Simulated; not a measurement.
# Ta: the cost of one run

Method: DFT PBE, scalar-relativistic, plane waves, PAW.

## 1. The structure to begin with

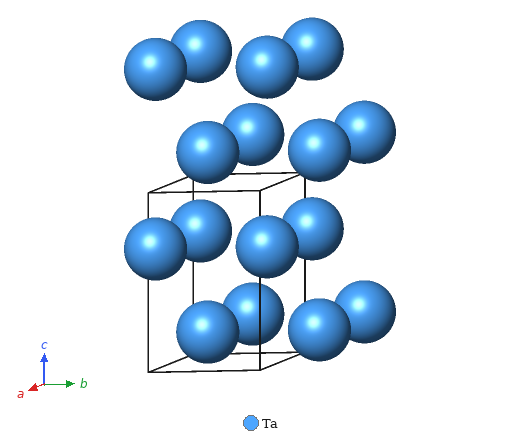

The starting structure, seen slightly off an axis (tantalum blue). 2×2×2 cells are drawn.

As a file:

```
CELL_PARAMETERS angstrom
3.06162 0.00000 0.00000
-1.53081 2.65144 0.00000
0.00000 0.00000 4.96917
ATOMIC_POSITIONS crystal
Ta 0.33333 0.66667 0.25000
Ta 0.66667 0.33333 0.75000
```

This is candidate A: hcp type (P6_3/mmc, No. 194).

(A quick probe on a coarse mesh, which set the mesh and smearing, is not shown.)

## 3. A loose first relaxation (candidate A)

input.yaml

```yaml
crystal:
  lattice:
    - [3.0616170824, 0.0, 0.0]
    - [-1.5308085412, 2.65143817, 0.0]
    - [0.0, 0.0, 4.9691666664]
  atoms:
    - { symbol: Ta, position: [0.3333333333, 0.6666666667, 0.25] }
    - { symbol: Ta, position: [0.6666666667, 0.3333333333, 0.75] }
basis:
  ecutwfc: 420
kpoints:
  mp_grid: { grid: [6, 6, 4] }
hamiltonian:
  xc: pbe
scf:
  occupations: { method: gaussian, width: 0.1 }
  lower_state_search: "off"
output:
  forces: true
  stress: true
  eigenvalues: true
relax:
  adjacent_minimum: "off"
  f_tol: 0.04
  max_steps: 70
  cell: { stress_tol: 0.4 }
```

What time and memory should one allow on 1 thread of an x86-64 CPU, shared host?

About 6.2 s, with a peak of 0.37 GiB.
